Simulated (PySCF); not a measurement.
**NMR shielding calculation, with input and output: C10H11BGeO2**

- system: C10H11BGeO2
- method: GIAO B97-2/6-31G* NMR shielding, non-relativistic, gas phase (PySCF 2.14.0)

The run did not end well. The geometry comes from this level: GFN2-xTB.

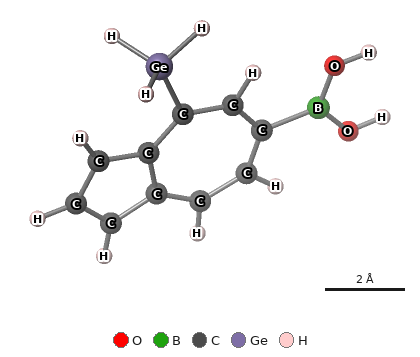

Fig. 1: The input geometry (ball-and-stick view, seen at a tilt). Sticks mark near contacts. Bond lengths as drawn: B–C 1.59 Å, B–O 1.36 Å, C–C 1.38 to 1.49 Å, C–Ge 1.97 Å, C–H 1.07 to 1.09 Å, Ge–H 1.50 Å and H–O 0.96 Å.

The input:
```
{"job": {"xc": "B97-2", "basis": "6-31G*", "scf": {"max_cycle": 5}, "kind": "nmr", "pop": false}, "charge": 0, "multiplicity": 1}
O      3.204668     2.185348     0.509845
B      3.114857     0.832610     0.488055
O      4.192177     0.015793     0.595653
C      1.678766     0.172619     0.329093
C      1.630346    -1.222951     0.296777
C      0.540753    -2.069562     0.170434
C     -0.796166    -1.746128     0.039812
C     -1.849447    -2.655948    -0.084514
C     -3.042221    -1.950568    -0.197480
C     -2.778401    -0.583817    -0.147603
C     -1.405745    -0.389880    -0.000518
C     -0.764065     0.837221     0.089903
Ge    -1.882679     2.452956     0.000858
C      0.599472     1.056637     0.236410
H      4.077225     2.568652     0.605740
H      5.050604     0.430114     0.691090
H      2.595098    -1.705816     0.384977
H      0.760209    -3.132579     0.172643
H     -1.745487    -3.725737    -0.091088
H     -4.018091    -2.391690    -0.306468
H     -3.512752     0.202574    -0.211675
H     -2.628864     2.568251    -1.293082
H     -1.014721     3.665526     0.132691
H     -2.909094     2.509873     1.090511
H      0.892624     2.100646     0.287710
```

The first line tells a small driver script what to run in PySCF; the rest is the geometry in Å.

Launch command:
```bash
OMP_NUM_THREADS=1 python <driver script> task.json out
```

The program's output:
```
final grid: 217840 points
cycle   1  E = -2639.8944821569  dE =  2.017e+00  |g| = 9.652e-01  |ddm| = 5.479e+00
cycle   2  E = -2639.7790838565  dE =  1.154e-01  |g| = 1.249e+00  |ddm| = 1.879e+00
cycle   3  E = -2640.0735201499  dE = -2.944e-01  |g| = 1.618e-01  |ddm| = 1.155e+00
cycle   4  E = -2640.0778775583  dE = -4.357e-03  |g| = 1.055e-01  |ddm| = 3.051e-01
cycle   5  E = -2640.0814547578  dE = -3.577e-03  |g| = 2.656e-02  |ddm| = 1.505e-01
SCF not converged, last energy = -2640.0814547578
```

What the run reported:

| quantity | value |
| --- | --- |
| outcome | not converged |
| total energy | −2640.081455 hartree |
| HOMO | −5.17 eV |
| LUMO | −2.02 eV |
| dipole moment | 4.53 D |
| hardware | 1 CPU thread, shared host |
| wall time | 19 s |
| peak memory | 1.2 GiB |

Some settings of this run were drawn to be unusual or wrong. The run did not converge. At least one of its steps failed, so the values that rest on that step are not results. Spin–orbit coupling is left out, which matters for the heavy atoms.

Hardware used: one thread of AMD EPYC 7B13. The machine was shared with other jobs.
